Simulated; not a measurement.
# States layer by layer in 16 layers of BN(110)

The density of states of 16 layers of BN(110), projected onto the atoms of each layer (PBEsol, 10 × 8 k-points in the plane). Symbols along the top name the layers, the dashed line is the valence edge. The brightest or darkest 1 % of values share one colour.

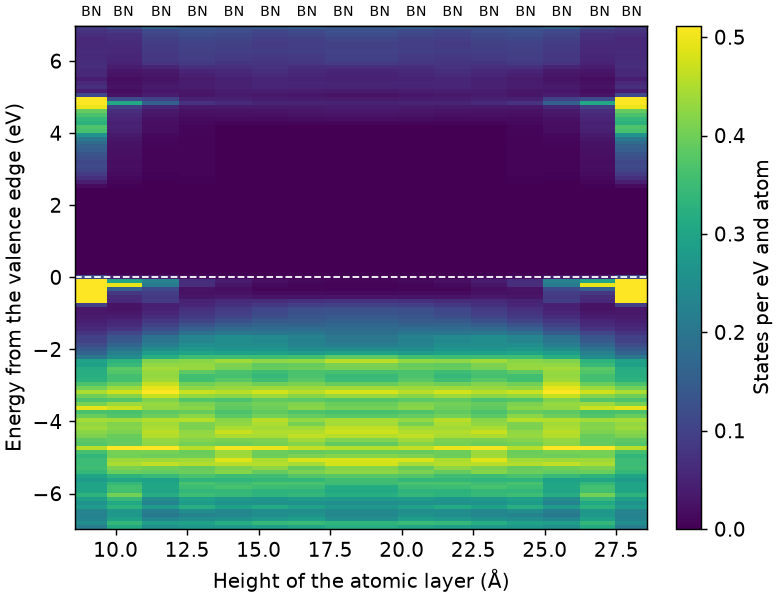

On this mesh of k-points the gap is 2.46 eV, and no layer has states in it.

Unless a measurement is named, the values are calculated.

Cost of the run (SCF and DOS, PBEsol, BN, 32 atoms, k-mesh 10×8×1, cutoff 420 eV): 68 s of wall time on 4 threads of Arm Neoverse V1, shared host.
